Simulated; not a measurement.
## Geometry relaxation, with input and output: HfC (part 1 of 2)

- system: HfC (2 atoms in the cell)
- method: DFT, PBE, PAW with the program's default frozen-core files, scalar-relativistic, no spin polarisation

The structure was built on a prototype by a generator; it need not be a known phase. It belongs to a series of runs on one base structure; here: cell relaxed at zero pressure. Figures and captions count atoms from 1; the log counts them from 0 in places.

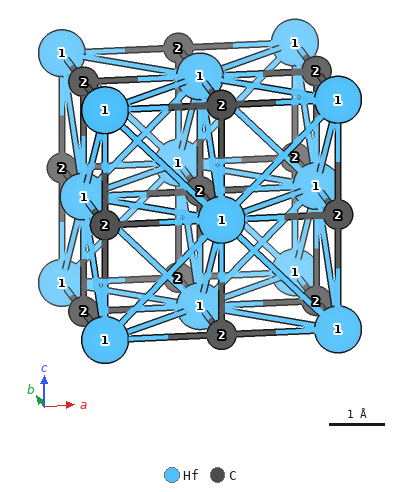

Fig. 1: The structure as given in the input (ball-and-stick view of the cell 4 times as large as that of the calculation, set on its symmetry axes, seen slightly off an axis; atoms are numbered from 1 in the order of the input).

### Input
```yaml
crystal:
  lattice:
    - [0.0, 2.1586006647, 2.1586006647]
    - [2.1586006647, 0.0, 2.1586006647]
    - [2.1586006647, 2.1586006647, 0.0]
  atoms:
    - { symbol: Hf, position: [0.0, 0.0, 0.0] }
    - { symbol: C, position: [0.5, 0.5, 0.5] }
kpoints:
  mp_grid: { grid: [16, 16, 16] }
scf:
  occupations: { method: fermi_dirac, width: 0.05 }
hamiltonian:
  xc: pbe
  pseudopotentials: { kind: paw }
output:
  forces: true
  stress: true
relax:
  f_tol: 0.005
  max_steps: 40
  cell: {}
```

Run on 1 thread of Intel Xeon (Sapphire Rapids), 64 GiB of memory available, shared host.

Command:
```bash
dft run input.yaml --threads 1 --pin off --max-ram 3584MiB --backend cpu --events-out ev --progress --plain --runs-dir out
```

### What the program printed
```
Engine: dft, x86_64-unknown-linux-gnu
Pseudopotentials: kind: paw
Pseudopotential: Hf, paw, valence charge 26, recommended cutoff 420 eV (normal), Hf.paw
Pseudopotential: C, paw, valence charge 4, recommended cutoff 420 eV (normal), C.paw
Functional definition: PBE
  parameter kappa = 0.804
  parameter beta = 0.06672455060314922
  exchange = pbe_x(kappa = kappa, mu = beta*pi^2/3)
  correlation = pbe_c(beta = beta)
Crystal: 2 atoms, lattice volume = 20.116 Å³
Basis set: ecut = 420 eV, 411 PW (Γ), exchange–correlation on 48×48×48 points (8 copies of the dense FFT grid, shifted against one another)
Bands: 19, of which v1, the nominal top of the filled ones, is band 15 counted from 1 (14 counted from 0)
Symmetry: 48 space group operations
Space group: Fm-3m (ITA 225), of the structure as read, at distance tolerance 2.7e-5 Å
k-points: 145 of 4096
Non-local potential: Hf, projectors of the file, l = 0: 3, l = 1: 2, l = 2: 2, l = 3: 3
Non-local potential: C, projectors of the file, l = 0: 2, l = 1: 2, l = 2: 1
PAW form: soft (Blöchl's): semilocal exchange-correlation on the pseudo side does not see the compensation charge
PAW one-centre angular grid: Hf, 590 points (default); XC on 64 Gauss nodes
PAW one-centre angular grid: C, 110 points (default); XC on 64 Gauss nodes
Initial density: superposition of atomic densities (neutral atoms: chi_scale 0, normalization atom), corrected by the library's trained network
Initial wavefunctions: pseudopotential atomic-orbital guess
Functional: x = pbe(κ = 0.804, μ = 0.2195149727645171), c = pbe(β = 0.06672455060314922)
SCF iter   1: F=—  HF=-15973.081761 eV  |F-HF|=—  |Δ(HF+E_count)|=         —  Δρ=1.56e-3  dr2=2.33e-4  ethr=1.77e-3  ⟨swp⟩=5.5  Hψ=12521  notcnv=0
preconditioner: auto → Kerker (q_TF=auto, 2.916 Å⁻¹)  [metal: Δε(μ)=0.123 eV  Ē_g=18.885 eV  σ=0.050 eV  W_gap=0.49  n_scr=14 (ndim 8)  ℏωp=43.8 eV  f_vac=0.000  D(μ)=0.25/eV (n_scr^D=0)]
SCF iter   2: F=—  HF=-15973.082209 eV  |F-HF|=—  |Δ(HF+E_count)|=   4.49e-4  Δρ=8.21e-4  dr2=5.49e-5  ethr=7.76e-7  ⟨swp⟩=2.3  Hψ=6119  notcnv=0
SCF iter   3: F=—  HF=-15973.082218 eV  |F-HF|=—  |Δ(HF+E_count)|=   8.96e-6  Δρ=4.21e-4  dr2=1.97e-5  ethr=1.83e-7  ⟨swp⟩=2.0  Hψ=4648  notcnv=0
SCF iter   4: F=—  HF=-15973.082228 eV  |F-HF|=—  |Δ(HF+E_count)|=   1.04e-5  Δρ=8.71e-5  dr2=1.34e-6  ethr=6.56e-8  ⟨swp⟩=2.0  Hψ=4787  notcnv=0
SCF iter   5: F=—  HF=-15973.082229 eV  |F-HF|=—  |Δ(HF+E_count)|=   4.52e-7  Δρ=2.38e-5  dr2=4.08e-8  ethr=4.48e-9  ⟨swp⟩=2.0  Hψ=4910  notcnv=0
SCF iter   6: F=-15973.082229 eV  HF=-15973.082229 eV  |F-HF|=1.22e-8  |Δ(HF+E_count)|=   9.42e-8  Δρ=1.44e-5  dr2=1.69e-8  ethr=1.36e-10  ⟨swp⟩=4.3  Hψ=9591  notcnv=0
SCF 1 converged in 6 iterations: F = -15973.082229 eV  dr2 = 1.69e-8
  greatest PAW one-centre occupation: 0.998 electrons in one spin orbital (limit 2), on the Hf atom at site 0 (counted from 0), in its partial waves of l = 0
relax step   1: F+E_penalty+E_count = -15973.08222903 eV  Δ(F+E_penalty+E_count) = +0.000e0 eV  max|allowed force component| = 2.646e-30 eV/Å  Δτ_max = 0.0000 Å  P = +80.901 GPa  Ω = 20.116 Å³  (6 SCF iters, dr2 threshold 1.00e-7 eV, accepted)
Crystal: 2 atoms, lattice volume = 23.204 Å³
Basis set: ecut = 420 eV, 459 PW (Γ), exchange–correlation on 48×48×48 points (8 copies of the dense FFT grid, shifted against one another)
Initial density: handed on by an earlier stage of this run
Initial wavefunctions: those handed on with the density
iter 1 solved again at ethr=5.81e-4 eV; its pass at ethr=3.10e-3 eV (dr2=1.74e-1 eV) is discarded
SCF iter   1: F=—  HF=-15974.046092 eV  |F-HF|=—  |Δ(HF+E_count)|=         —  Δρ=2.51e-2  dr2=1.77e-1  ethr=5.81e-4  ⟨swp⟩=1.9  Hψ=18009  notcnv=0
preconditioner: auto → Kerker (q_TF=auto, 2.848 Å⁻¹)  [metal: Δε(μ)=0.056 eV  Ē_g=18.543 eV  σ=0.050 eV  W_gap=0.27  n_scr=14 (ndim 8)  ℏωp=40.8 eV  f_vac=0.000  D(μ)=0.35/eV (n_scr^D=0)]
SCF iter   2: F=—  HF=-15974.006156 eV  |F-HF|=—  |Δ(HF+E_count)|=   3.99e-2  Δρ=7.97e-3  dr2=1.73e-2  ethr=5.81e-4  ⟨swp⟩=2.1  Hψ=4317  notcnv=0
SCF iter   3: F=—  HF=-15974.003060 eV  |F-HF|=—  |Δ(HF+E_count)|=   3.10e-3  Δρ=2.09e-3  dr2=8.55e-4  ethr=5.76e-5  ⟨swp⟩=2.0  Hψ=4938  notcnv=0
SCF iter   4: F=—  HF=-15974.002951 eV  |F-HF|=—  |Δ(HF+E_count)|=   1.09e-4  Δρ=1.80e-3  dr2=7.45e-4  ethr=2.85e-6  ⟨swp⟩=2.0  Hψ=4901  notcnv=0
SCF iter   5: F=—  HF=-15974.002828 eV  |F-HF|=—  |Δ(HF+E_count)|=   1.22e-4  Δρ=4.33e-4  dr2=3.30e-5  ethr=2.48e-6  ⟨swp⟩=2.0  Hψ=4912  notcnv=0
SCF iter   6: F=—  HF=-15974.002907 eV  |F-HF|=—  |Δ(HF+E_count)|=   7.87e-5  Δρ=2.14e-4  dr2=9.14e-6  ethr=1.10e-7  ⟨swp⟩=2.0  Hψ=4851  notcnv=0
SCF iter   7: F=—  HF=-15974.002913 eV  |F-HF|=—  |Δ(HF+E_count)|=   6.20e-6  Δρ=6.89e-5  dr2=7.22e-7  ethr=3.05e-8  ⟨swp⟩=2.0  Hψ=4930  notcnv=0
SCF iter   8: F=-15974.002913 eV  HF=-15974.002913 eV  |F-HF|=4.43e-9  |Δ(HF+E_count)|=   8.13e-8  Δρ=6.61e-6  dr2=6.78e-9  ethr=6.67e-10  ⟨swp⟩=4.9  Hψ=11201  notcnv=0
SCF 2 converged in 8 iterations: F = -15974.002913 eV  dr2 = 6.78e-9
relax step   2: F+E_penalty+E_count = -15974.00291327 eV  Δ(F+E_penalty+E_count) = -9.207e-1 eV  max|allowed force component| = 1.956e-30 eV/Å  Δτ_max = 0.0000 Å  P = +21.646 GPa  Ω = 23.204 Å³  energy of the carried Pulay correction = -8.181e-3 eV  (8 SCF iters, dr2 threshold 2.00e-7 eV, accepted)
Crystal: 2 atoms, lattice volume = 24.580 Å³
Basis set: ecut = 420 eV, 531 PW (Γ), exchange–correlation on 48×48×48 points (8 copies of the dense FFT grid, shifted against one another)
iter 1 solved again at ethr=7.92e-5 eV; its pass at ethr=3.10e-3 eV (dr2=2.38e-2 eV) is discarded
SCF iter   1: F=—  HF=-15974.116187 eV  |F-HF|=—  |Δ(HF+E_count)|=         —  Δρ=9.01e-3  dr2=2.44e-2  ethr=7.92e-5  ⟨swp⟩=2.0  Hψ=17810  notcnv=0
preconditioner: auto → Kerker (q_TF=auto, 2.820 Å⁻¹)  [metal: Δε(μ)=0.002 eV  Ē_g=18.266 eV  σ=0.050 eV  W_gap=0.01  n_scr=14 (ndim 8)  ℏωp=39.6 eV  f_vac=0.000  D(μ)=0.42/eV (n_scr^D=0)]
SCF iter   2: F=—  HF=-15974.110852 eV  |F-HF|=—  |Δ(HF+E_count)|=   5.34e-3  Δρ=2.75e-3  dr2=2.15e-3  ethr=7.92e-5  ⟨swp⟩=2.0  Hψ=4005  notcnv=0
SCF iter   3: F=—  HF=-15974.110461 eV  |F-HF|=—  |Δ(HF+E_count)|=   3.91e-4  Δρ=8.35e-4  dr2=1.43e-4  ethr=7.17e-6  ⟨swp⟩=2.0  Hψ=4541  notcnv=0
SCF iter   4: F=—  HF=-15974.110430 eV  |F-HF|=—  |Δ(HF+E_count)|=   3.09e-5  Δρ=6.52e-4  dr2=1.11e-4  ethr=4.78e-7  ⟨swp⟩=2.0  Hψ=4840  notcnv=0
SCF iter   5: F=—  HF=-15974.110409 eV  |F-HF|=—  |Δ(HF+E_count)|=   2.05e-5  Δρ=9.45e-5  dr2=2.31e-6  ethr=3.69e-7  ⟨swp⟩=2.0  Hψ=4879  notcnv=0
SCF iter   6: F=—  HF=-15974.110417 eV  |F-HF|=—  |Δ(HF+E_count)|=   7.44e-6  Δρ=6.90e-5  dr2=1.09e-6  ethr=7.69e-9  ⟨swp⟩=2.0  Hψ=4702  notcnv=0
SCF iter   7: F=-15974.110417 eV  HF=-15974.110417 eV  |F-HF|=2.75e-8  |Δ(HF+E_count)|=   5.18e-7  Δρ=1.76e-5  dr2=4.77e-8  ethr=6.67e-10  ⟨swp⟩=3.0  Hψ=12619  notcnv=0
SCF 3 converged in 7 iterations: F = -15974.110417 eV  dr2 = 4.77e-8
relax step   3: F+E_penalty+E_count = -15974.11041719 eV  Δ(F+E_penalty+E_count) = -1.075e-1 eV  max|allowed force component| = 2.087e-30 eV/Å  Δτ_max = 0.0000 Å  P = +4.892 GPa  Ω = 24.580 Å³  energy of the carried Pulay correction = -1.146e-2 eV  (7 SCF iters, dr2 threshold 2.00e-7 eV, accepted)
Crystal: 2 atoms, lattice volume = 25.012 Å³
iter 1 solved again at ethr=8.06e-6 eV; its pass at ethr=3.10e-3 eV (dr2=2.42e-3 eV) is discarded
SCF iter   1: F=—  HF=-15974.117051 eV  |F-HF|=—  |Δ(HF+E_count)|=         —  Δρ=2.63e-3  dr2=2.12e-3  ethr=8.06e-6  ⟨swp⟩=2.3  Hψ=16125  notcnv=0
preconditioner: auto → Kerker (q_TF=auto, 2.812 Å⁻¹)  [metal: Δε(μ)=0.017 eV  Ē_g=18.185 eV  σ=0.050 eV  W_gap=0.09  n_scr=14 (ndim 8)  ℏωp=39.3 eV  f_vac=0.000  D(μ)=0.41/eV (n_scr^D=0)]
SCF iter   2: F=—  HF=-15974.116600 eV  |F-HF|=—  |Δ(HF+E_count)|=   4.51e-4  Δρ=8.15e-4  dr2=1.91e-4  ethr=7.06e-6  ⟨swp⟩=2.0  Hψ=3409  notcnv=0
SCF iter   3: F=—  HF=-15974.116568 eV  |F-HF|=—  |Δ(HF+E_count)|=   3.20e-5  Δρ=2.39e-4  dr2=1.23e-5  ethr=6.36e-7  ⟨swp⟩=2.0  Hψ=4413  notcnv=0
SCF iter   4: F=—  HF=-15974.116570 eV  |F-HF|=—  |Δ(HF+E_count)|=   1.82e-6  Δρ=1.77e-4  dr2=8.29e-6  ethr=4.10e-8  ⟨swp⟩=2.0  Hψ=4423  notcnv=0
SCF iter   5: F=—  HF=-15974.116568 eV  |F-HF|=—  |Δ(HF+E_count)|=   2.06e-6  Δρ=4.12e-5  dr2=5.09e-7  ethr=2.76e-8  ⟨swp⟩=2.0  Hψ=4301  notcnv=0
SCF iter   6: F=—  HF=-15974.116568 eV  |F-HF|=—  |Δ(HF+E_count)|=   1.71e-7  Δρ=1.91e-5  dr2=6.91e-8  ethr=6.67e-10  ⟨swp⟩=4.8  Hψ=10459  notcnv=0
SCF iter   7: F=-15974.116568 eV  HF=-15974.116568 eV  |F-HF|=3.50e-9  |Δ(HF+E_count)|=   3.62e-8  Δρ=4.95e-6  dr2=5.75e-9  ethr=2.30e-10  ⟨swp⟩=4.0  Hψ=9722  notcnv=0
SCF 4 converged in 7 iterations: F = -15974.116568 eV  dr2 = 5.75e-9
relax step   4: F+E_penalty+E_count = -15974.11656792 eV  Δ(F+E_penalty+E_count) = -6.151e-3 eV  max|allowed force component| = 1.068e-30 eV/Å  Δτ_max = 0.0000 Å  P = +0.456 GPa  Ω = 25.012 Å³  energy of the carried Pulay correction = -1.246e-2 eV  (7 SCF iters, dr2 threshold 2.00e-7 eV, accepted)
Crystal: 2 atoms, lattice volume = 25.058 Å³
iter 1 solved again at ethr=8.54e-8 eV; its pass at ethr=3.10e-3 eV (dr2=2.56e-5 eV) is discarded
SCF iter   1: F=—  HF=-15974.116538 eV  |F-HF|=—  |Δ(HF+E_count)|=         —  Δρ=2.71e-4  dr2=2.25e-5  ethr=8.54e-8  ⟨swp⟩=2.1  Hψ=15341  notcnv=0
preconditioner: auto → Kerker (q_TF=auto, 2.811 Å⁻¹)  [metal: Δε(μ)=0.021 eV  Ē_g=18.170 eV  σ=0.050 eV  W_gap=0.10  n_scr=14 (ndim 8)  ℏωp=39.3 eV  f_vac=0.000  D(μ)=0.41/eV (n_scr^D=0)]
SCF iter   2: F=—  HF=-15974.116531 eV  |F-HF|=—  |Δ(HF+E_count)|=   6.71e-6  Δρ=8.52e-5  dr2=2.10e-6  ethr=7.52e-8  ⟨swp⟩=2.0  Hψ=3413  notcnv=0
SCF iter   3: F=-15974.116531 eV  HF=-15974.116531 eV  |F-HF|=2.00e-8  |Δ(HF+E_count)|=   3.41e-7  Δρ=2.52e-5  dr2=1.54e-7  ethr=6.67e-10  ⟨swp⟩=5.0  Hψ=10770  notcnv=0
SCF 5 converged in 3 iterations: F = -15974.116531 eV  dr2 = 1.54e-7
relax step   5: F+E_penalty+E_count = -15974.11653112 eV  Δ(F+E_penalty+E_count) = +3.680e-5 eV  max|allowed force component| = 6.574e-30 eV/Å  Δτ_max = 0.0000 Å  P = +0.012 GPa  Ω = 25.058 Å³  energy of the carried Pulay correction = -1.256e-2 eV  (3 SCF iters, dr2 threshold 2.00e-7 eV, accepted)
Initial wavefunctions: pseudopotential atomic-orbital guess (no wavefunctions were taken with the density)
iter 1 solved again at ethr=5.78e-7 eV; its pass at ethr=3.10e-3 eV (dr2=1.73e-4 eV) is discarded
SCF iter   1: F=—  HF=-15974.142078 eV  |F-HF|=—  |Δ(HF+E_count)|=         —  Δρ=1.51e-3  dr2=1.55e-4  ethr=5.78e-7  ⟨swp⟩=2.8  Hψ=17917  notcnv=0
preconditioner: auto → Kerker (q_TF=auto, 2.811 Å⁻¹)  [metal: Δε(μ)=0.023 eV  Ē_g=18.165 eV  σ=0.050 eV  W_gap=0.11  n_scr=14 (ndim 8)  ℏωp=39.3 eV  f_vac=0.000  D(μ)=0.40/eV (n_scr^D=0)]
SCF iter   2: F=—  HF=-15974.142164 eV  |F-HF|=—  |Δ(HF+E_count)|=   8.62e-5  Δρ=7.84e-4  dr2=2.45e-5  ethr=5.17e-7  ⟨swp⟩=2.0  Hψ=3465  notcnv=0
SCF iter   3: F=—  HF=-15974.142203 eV  |F-HF|=—  |Δ(HF+E_count)|=   3.94e-5  Δρ=1.82e-4  dr2=1.50e-6  ethr=8.16e-8  ⟨swp⟩=2.0  Hψ=3525  notcnv=0
SCF iter   4: F=—  HF=-15974.142207 eV  |F-HF|=—  |Δ(HF+E_count)|=   3.95e-6  Δρ=1.56e-5  dr2=3.25e-8  ethr=4.99e-9  ⟨swp⟩=2.1  Hψ=4949  notcnv=0
SCF iter   5: F=—  HF=-15974.142207 eV  |F-HF|=—  |Δ(HF+E_count)|=   2.46e-8  Δρ=5.82e-6  dr2=3.17e-9  ethr=1.08e-10  ⟨swp⟩=2.6  Hψ=5293  notcnv=0
SCF iter   6: F=—  HF=-15974.142207 eV  |F-HF|=—  |Δ(HF+E_count)|=  4.97e-10  Δρ=1.06e-6  dr2=2.18e-10  ethr=1.06e-11  ⟨swp⟩=2.3  Hψ=4487  notcnv=0
SCF iter   7: F=—  HF=-15974.142207 eV  |F-HF|=—  |Δ(HF+E_count)|=  8.73e-11  Δρ=4.52e-7  dr2=4.96e-11  ethr=1.00e-12  ⟨swp⟩=6.8  Hψ=14757  notcnv=0
SCF iter   8: F=-15974.142207 eV  HF=-15974.142207 eV  |F-HF|=5.46e-12  |Δ(HF+E_count)|=  3.64e-12  Δρ=1.80e-7  dr2=7.50e-12  ethr=1.00e-12  ⟨swp⟩=6.0  Hψ=12982  notcnv=0
SCF 6 converged in 8 iterations: F = -15974.142207 eV  dr2 = 7.50e-12
```

The run behind this (2 atoms in its input) needed 20 s (wall time) on one thread of Intel Xeon Platinum 8488C (Sapphire Rapids). The machine was shared, so the time is rough. The program was a development build.
